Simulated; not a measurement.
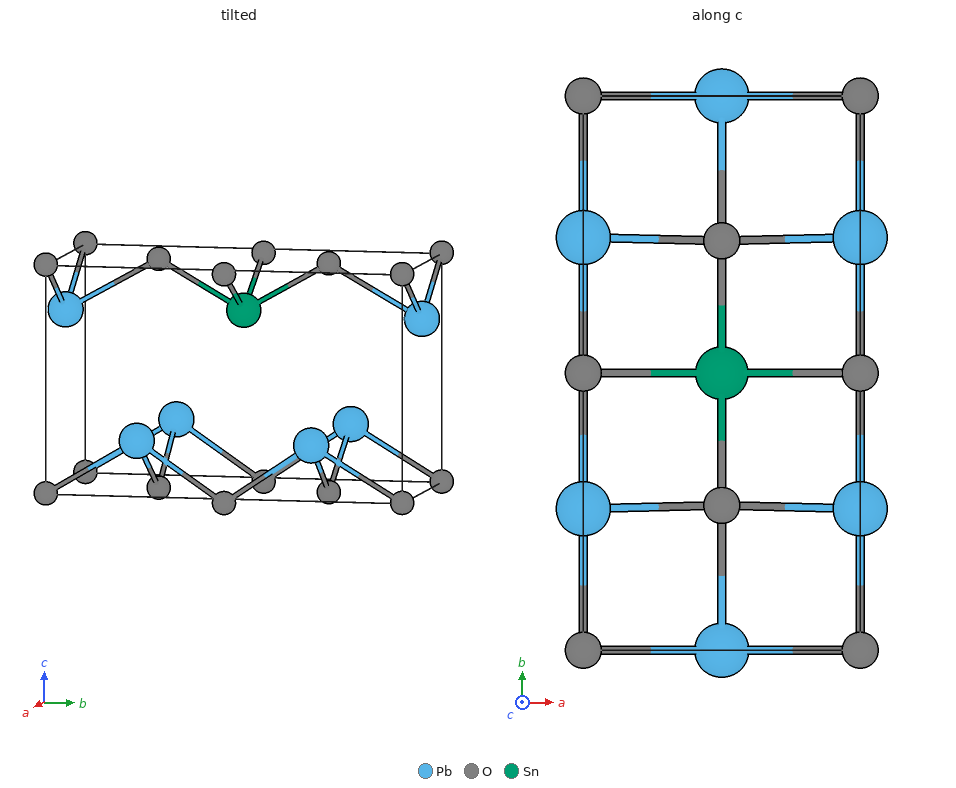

Shown here is a ball-and-stick view of the crystal, taken slightly off an axis and along the c axis. Thin lines show the conventional unit cell, with boundary atoms drawn in all their periodic places.

SnPb3O4, space group Pmm2 (No. 25), a = 3.926 Å, b = 7.858 Å, c = 4.961 Å, α = 90.00°, β = 90.00°, γ = 90.00°. Source of the structure: a structure type filled with these elements by a generator (whether the compound takes this form wasn't checked). Earlier steps of the study may have refined or changed the cell and positions. It was run through an electronic-structure code as a DFT input.

This one geometry was computed with an electronic-structure code (DFT, plane waves, PAW) at five levels of theory: PBE0, PBE, HSE06, r2SCAN and PBE with spin-orbit coupling.

Which level gives the highest pressure at this volume, and what does that say about its equilibrium volume?

Answer. Highest: PBE (4.7 GPa) and PBE with spin-orbit coupling (4.5 GPa), which points to the largest equilibrium volume. Lowest, with the smallest volume: PBE0 (0.6 GPa) and HSE06 (0.7 GPa). Levels within 0.5 GPa of each other can't be told apart.

How does the band gap change with the level of theory?

Answer. PBE with spin-orbit coupling: a gap of 0.66 eV, indirect; PBE: a gap of 0.78 eV, indirect; r2SCAN: a gap of 1.07 eV, indirect; HSE06: a gap of 1.37 eV, indirect; PBE0: a gap of 2.03 eV, indirect.

Collect the results in a table.

Answer.
| level | cutoff (eV) | k-mesh of the run's cell | gap (eV) | pressure (GPa) |
| --- | --- | --- | --- | --- |
| PBE0 | 420 | 4×2×4 | 2.03 | 0.6 |
| PBE | 420 | 6×4×6 | 0.78 | 4.7 |
| HSE06 | 420 | 4×2×4 | 1.37 | 0.7 |
| r2SCAN | 500 | 6×4×6 | 1.07 | 1.2 |
| PBE with spin-orbit coupling | 420 | 6×4×6 | 0.66 | 4.5 |

Gaps are taken on the k-mesh, the band path or extra points of each run.

Run times: 5 timed runs behind this (inputs of 8 atoms) took 39 s to 6.9 min of wall time each (median 2.5 min), on 4 threads of Intel Xeon at 2.5 GHz (Skylake/Cascade Lake). Among them: PBE band structure, 39 s; r2SCAN single point, 43 s; HSE06 single point, 6.6 min; PBE0 single point, 6.9 min. Launch command: `dft run input.yaml --threads 4 --pin off --max-ram 6451MiB --backend cpu --events-out ev --progress --plain --runs-dir out`. The times give a sense of scale, and aren't a controlled comparison. The hosts were shared with other jobs. The program was a development build.
